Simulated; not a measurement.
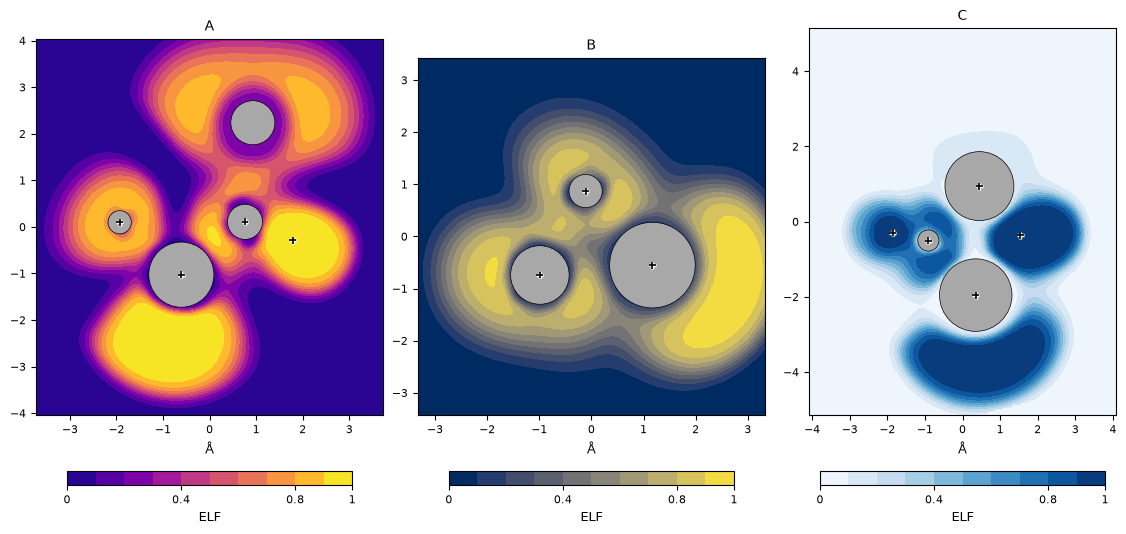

The electron localisation function of 3 systems, each on a plane through atoms (crosses mark nuclei in the plane; grey discs cover the cores).

Level of theory: isolated molecule in a Gaussian basis; Kohn-Sham density functional theory, functional PBE0.

System 1: GeHNS (SMILES [NH]1[S+]=[Ge-]1), the plane of atoms Ge1, S3 and N2. Geometry: r2SCAN-D4/def2-TZVP.

```xyz
4

Ge   -0.2026    0.5102    0.4412
N     0.8096   -0.5850   -0.7580
S    -0.7208   -1.4702   -0.2707
H     1.5819   -1.0393   -0.2640
```

System 2: GaH5MgNO (doublet), the plane of atoms Ga1, O4 and H9. Geometry: B3LYP-D3(BJ)/def2-SVP.

```yaml
atoms:
  - { symbol: Ga, position_ang: [-0.4240, -0.2174, -1.2262] }
  - { symbol: Mg, position_ang: [2.3134, -0.0031, -2.1759] }
  - { symbol: N, position_ang: [-1.0481, 1.0394, -0.0158] }
  - { symbol: O, position_ang: [0.6000, 0.7738, -2.6079] }
  - { symbol: H, position_ang: [-0.3917, 1.5250, 0.5905] }
  - { symbol: H, position_ang: [-1.8762, 0.8004, 0.5245] }
  - { symbol: H, position_ang: [1.1039, -0.8863, -0.8713] }
  - { symbol: H, position_ang: [-1.4255, -1.2311, -1.8785] }
  - { symbol: H, position_ang: [0.1784, 1.4510, -3.1474] }
```

System 3: CHFINaSi, the plane of atoms Si5, C1 and H6. Geometry: r2SCAN-D4/def2-SVP; core potentials replace the inner electrons of I.

```xyz
6

C    -0.9053   -0.2419   -0.8408
F     1.4504   -0.9673    0.2537
I    -1.9585   -0.0193    1.0663
Na    0.7963    0.9969    0.7905
Si    0.6325   -1.0096   -1.2891
H    -1.6439   -0.0182   -1.6245
```

**Which map belongs to which system?**

Panel A is system 3, CHFINaSi: the plane holds C, F, Si and H. Si–F (1.75 Å): the ELF peaks at about 0.85 in the valence shell of F, 0.5 Å from its nucleus, and is about 0.50 at the midpoint. Panel B is system 1, GeHNS: the plane holds Ge, N and S. S–N (1.83 Å): the ELF peaks at about 0.80 between the atoms, as expected for a shared electron pair. Panel C is system 2, GaH5MgNO: the plane holds Ga, Mg, O and H. Mg–O (1.93 Å): the ELF peaks at about 0.90 in the valence shell of O, 0.6 Å from its nucleus, and is about 0.20 at the midpoint (a largely ionic contact).

Timing: 3 timed runs behind this (inputs of 4 to 9 atoms) needed 4.2 to 21 s of wall time each, on 1 to 2 threads of Arm Neoverse V1. Launch command of the longest: `dft run input.yaml --threads 1 --pin off --max-ram 2610MiB --events-out events.jsonl --progress --plain --runs-dir runs`. The hosts were shared, so the times are rough. The program was a development build.
